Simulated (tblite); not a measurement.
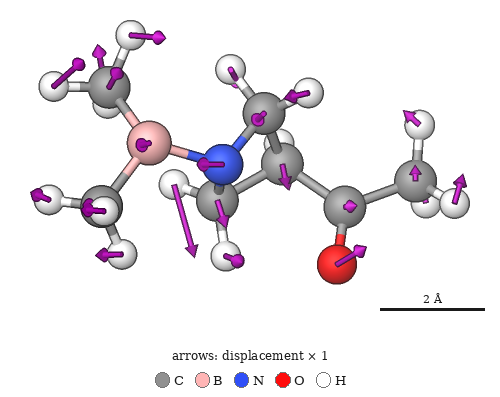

A relaxation of C7H14BNO. The starting structure is drawn; purple arrows show the displacements, at their true length. The two geometries are superimposed by the best rigid fit.

A ball-and-stick model, seen at a tilt.

These are results of tblite 0.8.0, GFN2-xTB geometry optimisation, gas phase, not measurements. 

Question: Which element moves most?

Answer: Hydrogen: up to 1.49 Å, against 0.90 Å for oxygen.

Question: What happened in the run?

Answer: The largest moves after the best rigid fit, 1.49 Å, are those of H atoms. Largest moves by element: H 1.49 Å, O 0.90 Å, N 0.87 Å, C 0.84 Å, B 0.54 Å. Some distances before and after: B–N 1.534 → 1.380 Å, C–H 1.135 → 1.087 Å, C–O 1.245 → 1.203 Å, C–C 1.507 → 1.545 Å. Among the angles between lasting bonds that change: B–N–C 106.7° → 134.3°, B–N–C 116.6° → 132.6°, H–C–H 116.9° → 109.6°. Among other motions, torsion angles change about C–C by about 30°, C–C by about 25°, C–C by about 25°. After 109 geometry steps the energy has fallen by 51.0 kcal/mol.

The GFN2-xTB geometry optimisation behind this (24 atoms in its input) needed 0.81 s (wall time) on one thread of Arm Neoverse V2, with a peak memory of 0.18 GiB. The host was shared with other jobs.
